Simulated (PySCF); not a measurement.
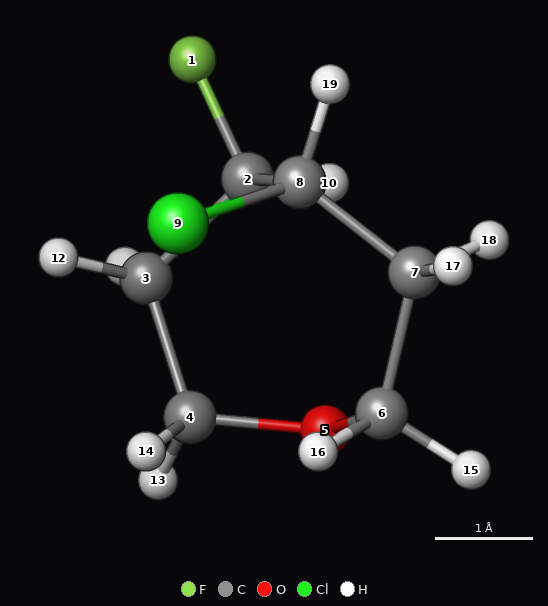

The structure (ball-and-stick view, seen at a tilt; atoms are numbered from 1 in the order of the input). Bond lengths as drawn: C–C 1.52 to 1.54 Å, C–Cl 1.79 Å, C–F 1.38 Å, C–H 1.09 to 1.10 Å and C–O 1.41 Å.

NMR shielding calculation of C6H10ClFO

- system: C6H10ClFO
- method: GIAO mPW1PW91/pcSseg-1 NMR shielding, non-relativistic, IEF-PCM cyclohexane (PySCF 2.14.0)

The geometry comes from this level: GFN1-xTB. Figures and captions count atoms from 1; the log counts them from 0 in places.

Input
```
{"job": {"xc": "mPW1PW91", "basis": "pcSseg-1", "solvent": "cyclohexane", "kind": "nmr", "pop": false}, "charge": 0, "multiplicity": 1}
F     -2.695784    -0.213329    -0.422060
C     -1.320058    -0.165705    -0.482638
C     -0.809779    -1.509190     0.022533
C      0.725149    -1.557916     0.141658
O      1.374550    -0.593315    -0.662604
C      1.619531     0.663938    -0.066904
C      0.442635     1.633883    -0.232632
C     -0.877198     1.075473     0.290381
Cl    -0.773364     0.775682     2.049395
H     -1.071381    -0.030216    -1.545210
H     -1.159712    -2.273914    -0.675215
H     -1.261058    -1.712333     0.996097
H      1.084476    -2.536511    -0.198163
H      1.022275    -1.430015     1.193389
H      2.497812     1.082756    -0.572619
H      1.856236     0.542934     1.001348
H      0.678267     2.561078     0.295296
H      0.317551     1.867748    -1.294005
H     -1.659954     1.828202     0.154493
```

The first line tells a small driver script what to run in PySCF; the rest is the geometry in Å.

Launch command:
```bash
OMP_NUM_THREADS=1 python <driver script> task.json out
```

Log
```
coarse grid: 16512 points
cycle   1  E = -869.6150545637  dE =  1.166e+00  |g| = 7.189e-01  |ddm| = 3.825e+00
cycle   2  E = -869.5382455297  dE =  7.681e-02  |g| = 1.006e+00  |ddm| = 1.392e+00
cycle   3  E = -869.7065630523  dE = -1.683e-01  |g| = 8.653e-02  |ddm| = 8.930e-01
cycle   4  E = -869.7078435001  dE = -1.280e-03  |g| = 3.763e-02  |ddm| = 9.010e-02
cycle   5  E = -869.7081543941  dE = -3.109e-04  |g| = 6.468e-03  |ddm| = 3.369e-02
cycle   6  E = -869.7081623138  dE = -7.920e-06  |g| = 1.985e-03  |ddm| = 7.035e-03
final grid: 155528 points
cycle   7  E = -869.7810254646  dE = -6.571e-05  |g| = 9.717e-03  |ddm| = 3.576e-02
cycle   8  E = -869.7810076491  dE =  1.782e-05  |g| = 1.396e-02  |ddm| = 1.632e-02
cycle   9  E = -869.7810436374  dE = -3.599e-05  |g| = 1.079e-03  |ddm| = 1.001e-02
cycle  10  E = -869.7810438424  dE = -2.050e-07  |g| = 2.733e-04  |ddm| = 1.204e-03
cycle  11  E = -869.7810438572  dE = -1.479e-08  |g| = 6.928e-05  |ddm| = 3.089e-04
cycle  12  E = -869.7810438582  dE = -9.795e-10  |g| = 1.724e-05  |ddm| = 9.186e-05
```

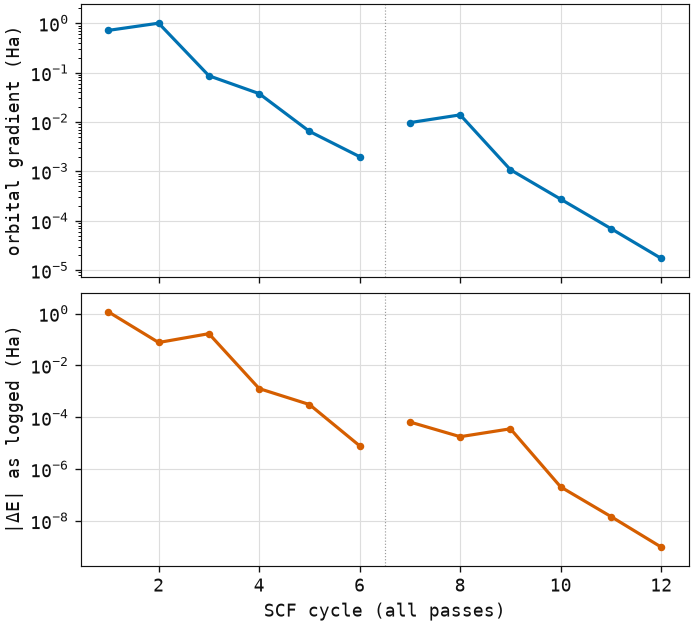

Convergence of the self-consistent field: orbital gradient and size of the energy change against the SCF cycle. The dotted line marks the change from a coarse to the final integration grid. The first 6 cycles use a coarse grid, the final grid takes over at cycle 7, and the field converges after 12 cycles in all.

```
converged SCF energy = -869.7810438582

GIAO shielding tensors (ppm)
atom      isotropic    diamagn.    paramagn.     s11        s22        s33       span
  0 F      373.517     472.126     -98.609    312.870    395.727    411.953     99.083
  1 C       88.988     243.135    -154.148     59.106     73.778    134.079     74.973
  2 C      149.169     249.528    -100.360    120.319    157.741    169.446     49.128
  3 C      115.095     242.940    -127.846     82.704     95.123    167.457     84.753
  4 O      293.200     397.320    -104.120    268.205    291.222    320.172     51.967
  5 C      111.955     243.103    -131.148     80.361     87.499    168.006     87.645
  6 C      145.616     248.960    -103.344    137.365    146.485    152.998     15.633
  7 C      113.321     247.649    -134.328     91.573    115.070    133.319     41.746
  8 Cl     865.983    1148.004    -282.021    740.101    801.807   1056.042    315.941
  9 H       26.351      30.320      -3.969     22.857     27.797     28.399      5.541
 10 H       29.116      29.238      -0.122     24.503     27.853     34.991     10.487
 11 H       29.428      30.138      -0.710     26.035     29.100     33.149      7.114
 12 H       27.394      27.772      -0.378     22.396     26.732     33.054     10.659
 13 H       28.018      29.046      -1.028     24.352     27.849     31.854      7.502
 14 H       27.522      27.813      -0.291     22.164     26.661     33.742     11.579
 15 H       27.859      29.007      -1.148     23.620     28.078     31.881      8.261
 16 H       30.037      29.712       0.325     25.628     27.994     36.489     10.861
 17 H       29.610      30.272      -0.661     25.611     27.162     36.058     10.447
 18 H       26.970      30.284      -3.315     23.553     24.886     32.470      8.918
```

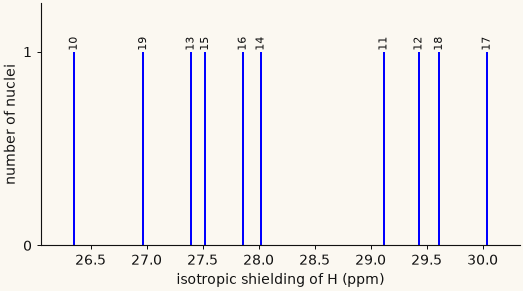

Isotropic shieldings of the hydrogen nuclei in this fixed geometry, labelled by atom number; shielding grows to the right, so chemical shift grows to the left. The least shielded is H10 (26.4 ppm), the most shielded H17 (30.0 ppm).

Key numbers

- outcome: converged
- total energy: −869.781044 hartree
- HOMO: −7.53 eV
- LUMO: 0.89 eV
- dipole moment: 1.90 D
- isotropic shielding, F: 373.5 ppm
- isotropic shielding, C: 89.0 to 149.2 ppm
- isotropic shielding, O: 293.2 ppm
- isotropic shielding, Cl: 866.0 ppm
- isotropic shielding, H: 26.4 to 30.0 ppm
- hardware: 1 CPU thread, shared host
- wall time: 41 s
- peak memory: 1.2 GiB

Hardware used: one thread of Intel Xeon Platinum 8581C. The machine was shared with other jobs.
